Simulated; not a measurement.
Nudged elastic band, with input and output: C₄H₉BOS (part 1 of 2)

System: C₄H₉BOS, SMILES COC1(C)CBS1.
Method: RKS B3LYP/6-31G*.

It belongs to a series of runs on one base structure; here: band between the two ends.

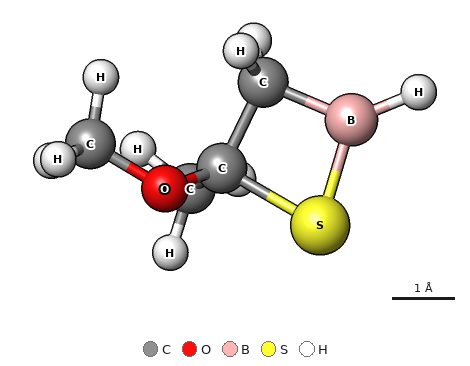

*The starting structure (ball-and-stick view, seen at a tilt).*

Results in brief:

| quantity | value |
| --- | --- |
| outcome | converged |
| highest image above the start | 0.081 eV |
| highest image above the end | 0.246 eV |
| hardware | 2 threads of Arm Neoverse V2, 24 GiB of memory available, shared host |
| wall time | 4.1 min (CPU time 7.9 min) |
| peak memory | 0.38 GiB |

Notes:

Whether the highest image is a saddle point, and of what order, was not checked.

Input file:
```yaml
crystal:
  periodic: [false, false, false]
  atoms:
    - { symbol: C, position_ang: [-2.01349, -0.626706, -0.031525] }
    - { symbol: O, position_ang: [-1.040423, -0.242188, 0.930087] }
    - { symbol: C, position_ang: [0.265993, -0.054895, 0.430723] }
    - { symbol: C, position_ang: [0.879087, -1.342879, -0.109922] }
    - { symbol: C, position_ang: [0.45979, 1.205174, -0.473819] }
    - { symbol: B, position_ang: [1.449139, 1.89825, 0.542754] }
    - { symbol: S, position_ang: [1.303137, 0.667601, 1.843444] }
    - { symbol: H, position_ang: [-2.980343, -0.570119, 0.474426] }
    - { symbol: H, position_ang: [-2.0275, 0.052823, -0.895779] }
    - { symbol: H, position_ang: [-1.86352, -1.653593, -0.391203] }
    - { symbol: H, position_ang: [1.926373, -1.189413, -0.38354] }
    - { symbol: H, position_ang: [0.343326, -1.675524, -1.007553] }
    - { symbol: H, position_ang: [0.825355, -2.136263, 0.642168] }
    - { symbol: H, position_ang: [0.823202, 0.994111, -1.487688] }
    - { symbol: H, position_ang: [-0.481775, 1.76218, -0.568666] }
    - { symbol: H, position_ang: [2.108549, 2.888842, 0.530492] }
basis:
  gaussian: { orbitals: "6-31G*" }
hamiltonian:
  xc: b3lyp
neb:
  order_check: false
  images: 5
  f_tol: 0.05
  max_iterations: 49
  final_atoms:
    - { symbol: C, position_ang: [-2.03740452, -0.84234327, 0.38618479] }
    - { symbol: O, position_ang: [-1.24820322, 0.15317533, -0.24972652] }
    - { symbol: C, position_ang: [0.1256582, 0.09472494, -0.0514684] }
    - { symbol: C, position_ang: [0.76001439, -1.22380616, -0.47789103] }
    - { symbol: C, position_ang: [0.78641879, 1.37159251, -0.62486402] }
    - { symbol: B, position_ang: [1.3731304, 1.83964581, 0.76311735] }
    - { symbol: S, position_ang: [0.65451666, 0.54478136, 1.78086485] }
    - { symbol: H, position_ang: [-3.07843247, -0.55246447, 0.22855187] }
    - { symbol: H, position_ang: [-1.87596338, -1.83948272, -0.04254593] }
    - { symbol: H, position_ang: [-1.83161016, -0.87388566, 1.46527782] }
    - { symbol: H, position_ang: [1.84846171, -1.16778596, -0.39610136] }
    - { symbol: H, position_ang: [0.49462993, -1.42137542, -1.52456142] }
    - { symbol: H, position_ang: [0.42174517, -2.06538107, 0.13358579] }
    - { symbol: H, position_ang: [1.49370839, 1.17638492, -1.44127251] }
    - { symbol: H, position_ang: [0.01389001, 2.0471618, -1.01303598] }
    - { symbol: H, position_ang: [2.07634009, 2.73645907, 1.10828371] }
  initial_path:
    images:
      - { positions_ang: [[-2.01349, -0.626706, -0.031525], [-1.040423, -0.242188, 0.930087], [0.265993, -0.054895, 0.430723], [0.879087, -1.342879, -0.109922], [0.45979, 1.205174, -0.473819], [1.449139, 1.89825, 0.542754], [1.303137, 0.667601, 1.843444], [-2.980343, -0.570119, 0.474426], [-2.0275, 0.052823, -0.895779], [-1.86352, -1.653593, -0.391203], [1.926373, -1.189413, -0.38354], [0.343326, -1.675524, -1.007553], [0.825355, -2.136263, 0.642168], [0.823202, 0.994111, -1.487688], [-0.481775, 1.76218, -0.568666], [2.108549, 2.888842, 0.530492]] }
      - { positions_ang: [[-1.9638834, -0.72619036, 0.07604965], [-1.09791523, -0.06884437, 0.78820794], [0.22500849, 0.01428121, 0.34658757], [0.79739596, -1.30156877, -0.20810948], [0.55583157, 1.24990548, -0.49828433], [1.52039199, 1.91677016, 0.57962918], [1.25068675, 0.58427774, 1.79557498], [-2.97261288, -0.60325212, 0.36862128], [-1.8916419, -0.41803099, -0.82982788], [-1.83770753, -1.63838527, 0.10691399], [1.83465794, -1.235772, -0.40036104], [0.29312008, -1.55094972, -1.14912264], [0.58354486, -2.09256937, 0.48729788], [0.99739949, 1.02317616, -1.45483759], [-0.33203514, 1.86698271, -0.65003578], [2.01465896, 2.95757049, 0.68609525]] }
      - { positions_ang: [[-1.91427681, -0.82567472, 0.1836243], [-1.15540745, 0.10449926, 0.64632887], [0.18402398, 0.08345743, 0.26245214], [0.71570492, -1.26025853, -0.30629695], [0.65187313, 1.29463696, -0.52274965], [1.59164498, 1.93529032, 0.61650437], [1.1982365, 0.50095448, 1.74770596], [-2.96488276, -0.63638523, 0.26281655], [-1.7557838, -0.88888497, -0.76387675], [-1.81189507, -1.62317755, 0.60503099], [1.74294288, -1.282131, -0.41718208], [0.24291416, -1.42637543, -1.29069227], [0.34173471, -2.04887573, 0.33242777], [1.17159697, 1.05224132, -1.42198718], [-0.18229528, 1.97178542, -0.73140557], [1.92076892, 3.02629897, 0.8416985]] }
      - { positions_ang: [[-1.86467021, -0.92515909, 0.29119896], [-1.21289968, 0.27784289, 0.50444981], [0.14303948, 0.15263364, 0.17831671], [0.63401387, -1.2189483, -0.40448443], [0.7479147, 1.33936844, -0.54721498], [1.66289797, 1.95381049, 0.65337955], [1.14578626, 0.41763122, 1.69983694], [-2.95715264, -0.66951835, 0.15701183], [-1.61992569, -1.35973896, -0.69792563], [-1.7860826, -1.60796982, 1.10314798], [1.65122782, -1.32849, -0.43400312], [0.19270823, -1.30180115, -1.43226191], [0.09992457, -2.0051821, 0.17755765], [1.34579446, 1.08130648, -1.38913676], [-0.03255542, 2.07658814, -0.81277535], [1.82687887, 3.09502746, 0.99730174]] }
      - { positions_ang: [[-1.92224832, -0.89755382, 0.3228609], [-1.22466753, 0.23628704, 0.2530577], [0.13724572, 0.13333074, 0.10172167], [0.67601405, -1.22056758, -0.42895329], [0.7607494, 1.3501098, -0.57309799], [1.56630878, 1.91575559, 0.68995882], [0.98202972, 0.4600146, 1.72684625], [-2.99757925, -0.63050039, 0.18085851], [-1.70527159, -1.51965355, -0.47946573], [-1.80125845, -1.3632751, 1.22385793], [1.71697245, -1.27492199, -0.4213692], [0.2933488, -1.34165924, -1.46302841], [0.2071981, -2.02524842, 0.16290036], [1.3950991, 1.1129993, -1.40651535], [-0.01707361, 2.06677936, -0.8795289], [1.91003261, 2.97550466, 1.03429573]] }
      - { positions_ang: [[-1.97982642, -0.86994855, 0.35452285], [-1.23643537, 0.19473119, 0.00166559], [0.13145196, 0.11402784, 0.02512664], [0.71801422, -1.22218687, -0.45342216], [0.77358409, 1.36085116, -0.59898101], [1.46971959, 1.8777007, 0.72653808], [0.81827319, 0.50239798, 1.75385555], [-3.03800586, -0.59148243, 0.20470519], [-1.79061749, -1.67956813, -0.26100583], [-1.8164343, -1.11858038, 1.34456787], [1.78271708, -1.22135397, -0.40873528], [0.39398937, -1.38151733, -1.49379492], [0.31447164, -2.04531475, 0.14824307], [1.44440375, 1.14469211, -1.42389393], [-0.0015918, 2.05697058, -0.94628244], [1.99318635, 2.85598186, 1.07128972]] }
      - { positions_ang: [[-2.03740452, -0.84234327, 0.38618479], [-1.24820322, 0.15317533, -0.24972652], [0.1256582, 0.09472494, -0.0514684], [0.76001439, -1.22380616, -0.47789103], [0.78641879, 1.37159251, -0.62486402], [1.3731304, 1.83964581, 0.76311735], [0.65451666, 0.54478136, 1.78086485], [-3.07843247, -0.55246447, 0.22855187], [-1.87596338, -1.83948272, -0.04254593], [-1.83161016, -0.87388566, 1.46527782], [1.84846171, -1.16778596, -0.39610136], [0.49462993, -1.42137542, -1.52456142], [0.42174517, -2.06538107, 0.13358579], [1.49370839, 1.17638492, -1.44127251], [0.01389001, 2.0471618, -1.01303598], [2.07634009, 2.73645907, 1.10828371]] }
```

Launched with:
```bash
dft run input.yaml --threads 2 --pin off --max-ram 3072MiB --backend cpu --events-out ev --progress --plain --runs-dir out
```

What the program printed:
```
Engine: dft, aarch64-unknown-linux-gnu
Functional definition: B3LYP
  parameter a0 = 0.2
  parameter ax = 0.72
  parameter ac = 0.81
  exchange = (1 - a0 - ax)*slater_x + ax*b88_x + a0*exact_x
  correlation = (1 - ac)*vwn_rpa_c + ac*lyp_c
1451 factors; integrals over basis functions are off by at most 3.8e-4 eV
mean field evaluation 1: about -17845.7097 eV, gradient 5.8e1 eV
mean field evaluation 2: about -17842.3176 eV, gradient 6.9e1 eV
mean field evaluation 4: about -17853.3622 eV, gradient 3.2e0 eV
mean field evaluation 8: about -17853.4088 eV, gradient 2.4e-1 eV
mean field evaluation 16: about -17853.4090 eV, gradient 1.7e-5 eV
mean field -17853.40896766 eV, -656.1006780864 hartree, gradient 1.7e-5 eV, S^2 0.000000; 0 other end points of the search recorded, 0 dependent functions left out
the calculation of the forces begins
reference -17853.40921700 eV, -656.1006872492 hartree; 31, 31 occupied and 96, 96 virtual orbitals, 1451 factors
1451 factors; integrals over basis functions are off by at most 4.3e-4 eV
mean field evaluation 32: about -17853.5739 eV, gradient 4.2e-4 eV
mean field -17853.57394545 eV, -656.1067409082 hartree, gradient 3.5e-5 eV, S^2 0.000000; 0 other end points of the search recorded, 0 dependent functions left out
[... from here on the field's lines of each further geometry are left out, up to the last ...]
NEB iter   1: max|band force component| = 1.009e1 eV/Å  barrier→ = 2.4911 eV  barrier← = 2.6561 eV  Δτ_max = 0.2000 Å  (196 SCF iters)
NEB iter   2: max|band force component| = 1.918e0 eV/Å  barrier→ = 0.3753 eV  barrier← = 0.5402 eV  Δτ_max = 0.1974 Å  (146 SCF iters)
NEB iter   3: max|band force component| = 5.801e-1 eV/Å  barrier→ = 0.1572 eV  barrier← = 0.3221 eV  Δτ_max = 0.1113 Å  (146 SCF iters)
NEB iter   4: max|band force component| = 2.812e-1 eV/Å  barrier→ = 0.1090 eV  barrier← = 0.2740 eV  CI = image 3  Δτ_max = 0.1799 Å  (145 SCF iters)
NEB iter   5: max|band force component| = 2.225e-1 eV/Å  barrier→ = 0.0953 eV  barrier← = 0.2602 eV  CI = image 3  Δτ_max = 0.0451 Å  (143 SCF iters)
NEB iter   6: max|band force component| = 1.272e-1 eV/Å  barrier→ = 0.0883 eV  barrier← = 0.2533 eV  CI = image 3  Δτ_max = 0.1111 Å  (143 SCF iters)
NEB iter   7: max|band force component| = 9.926e-2 eV/Å  barrier→ = 0.0843 eV  barrier← = 0.2493 eV  CI = image 3  Δτ_max = 0.0234 Å  (146 SCF iters)
NEB iter   8: max|band force component| = 5.539e-2 eV/Å  barrier→ = 0.0828 eV  barrier← = 0.2477 eV  CI = image 3  Δτ_max = 0.0536 Å  (139 SCF iters)
the calculation of the forces begins
reference -17853.52802146 eV, -656.1050532326 hartree; 31, 31 occupied and 96, 96 virtual orbitals, 1451 factors
1451 factors; integrals over basis functions are off by at most 3.8e-4 eV
mean field -17853.32752490 eV, -656.0976851199 hartree, gradient 1.4e-5 eV, S^2 0.000000; 1 other end points of the search recorded, 0 dependent functions left out
the calculation of the forces begins
reference -17853.32777549 eV, -656.0976943290 hartree; 31, 31 occupied and 96, 96 virtual orbitals, 1451 factors
NEB iter   9: max|band force component| = 3.419e-2 eV/Å  barrier→ = 0.0814 eV  barrier← = 0.2464 eV  CI = image 3  Δτ_max = 0.0000 Å  (294 SCF iters)
```

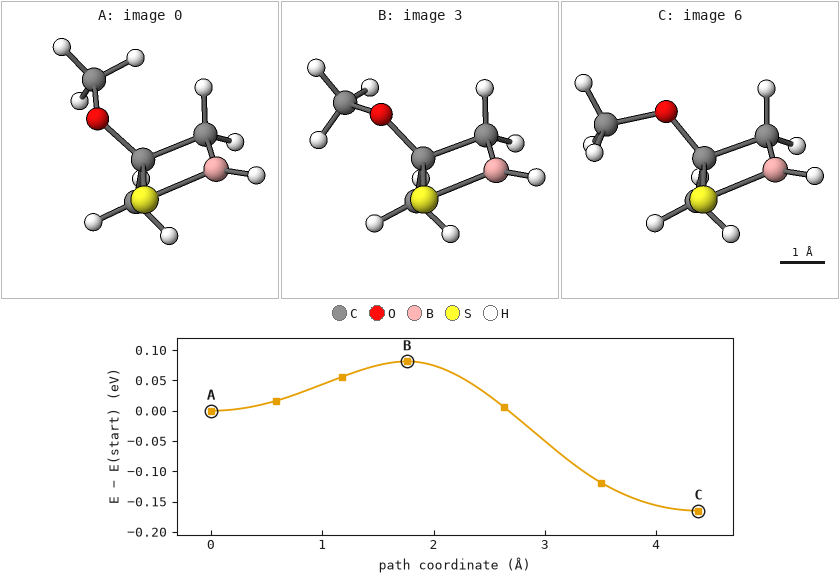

*Images of the last band (counted from 0; ball-and-stick, seen at a tilt) above the energy along the path; the line is a cubic interpolation that uses the forces.*

The highest image is number 3, 0.081 eV above the start and 0.246 eV above the end (the climbing image); the end lies 0.165 eV below the start. The path is 4.38 Å long. The band converged in 9 iterations.
